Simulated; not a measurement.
# Relaxation around a Na interstitial in C

A Na interstitial in C, a crystal with space group Fd3̄m: neutral, in a supercell of 129 atoms whose total spin moment was set to 1 μB. The atoms were relaxed with PBEsol.

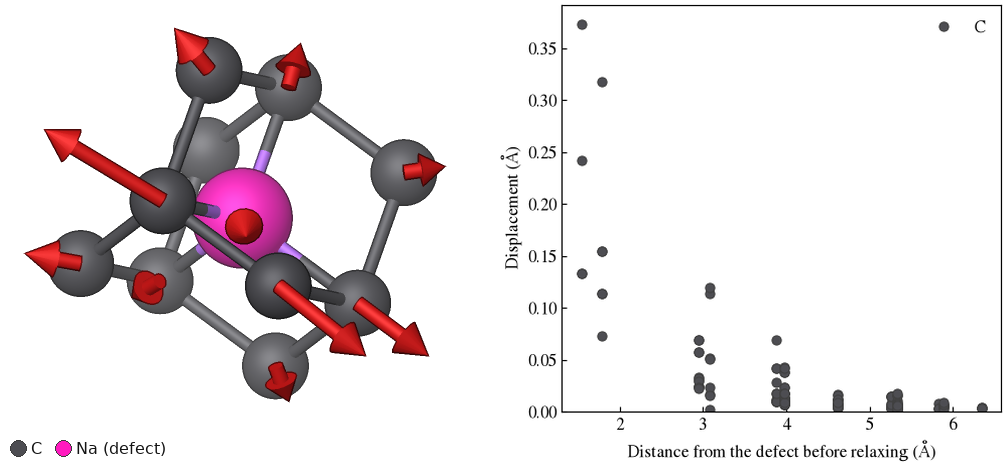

Left: the surroundings of the defect before relaxing, with arrows 4 times as long as the displacements. Right: how far each other atom moves.

The nearest neighbours of the Na atom are four C. Their distance from it grows from 1.54 to 1.74 Å on average. One C from farther out comes as near as that, 1.86 Å away. Na itself leaves the site's centre by 0.16 Å. The largest displacement of another atom is 0.37 Å; beyond 5.0 Å, half the shortest distance between a defect and its periodic image, no atom moves by more than 0.02 Å.

Measured cost: 5.6 min on 4 threads of Arm Neoverse V1, shared host (relaxation of atoms, PBEsol, spin-polarised, NaC128, 129 atoms, k-mesh 1×1×1, cutoff 420 eV).
